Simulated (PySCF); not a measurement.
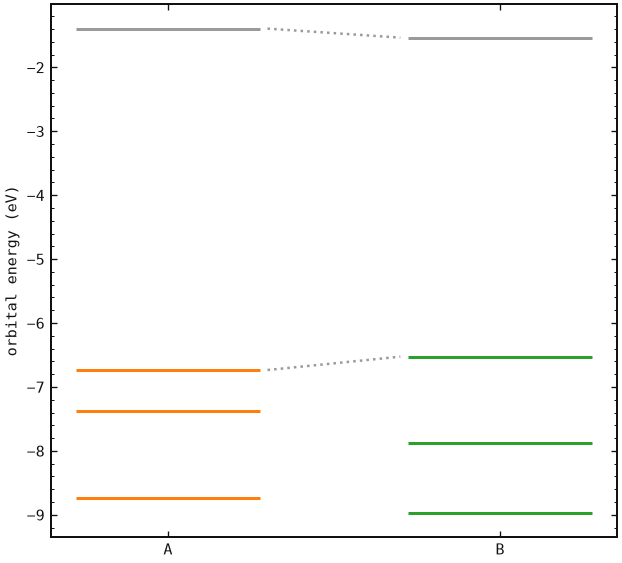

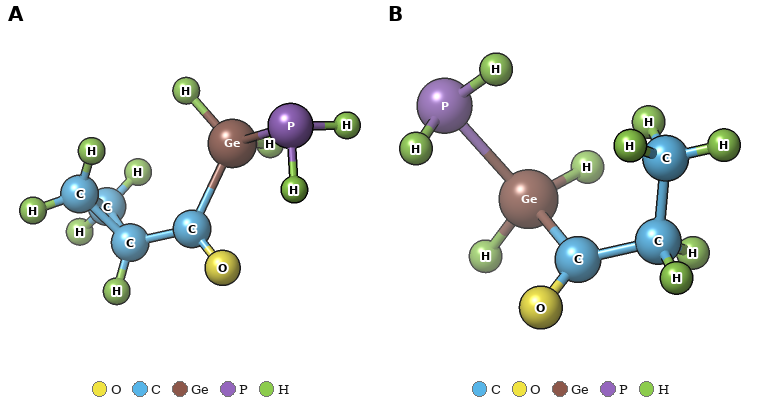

Related molecules: A is C₄H₉GeOP, SMILES O=[C]([GeH2][PH2])C1CC1, singlet; B is C₃H₉GeOP, SMILES CC[C](=O)[GeH2][PH2], singlet. Frontier orbital energies, B3LYP/def2-SVPD with PySCF, at a GFN2-xTB geometry (no frequency check); drawn are at most three filled levels and, in grey, the LUMO with any level within 0.03 eV of it; dotted lines join the HOMOs and the LUMOs.

### What does the change do to the frontier levels?

From A to B the HOMO rises by 0.21 eV and the LUMO falls by 0.14 eV, so the separation goes from 5.34 to 4.99 eV.

Limits of at least one run: one conformer of a flexible molecule; the tight-binding geometry is rougher than a DFT one and adds to the error.

Of two timed runs behind this (TDDFT B3LYP/def2-SVPD; inputs of 15 to 16 atoms), the shorter took 58 s of wall time and the longer 67 s, on one thread of Arm Neoverse V1. The hosts were shared, so the times are rough.
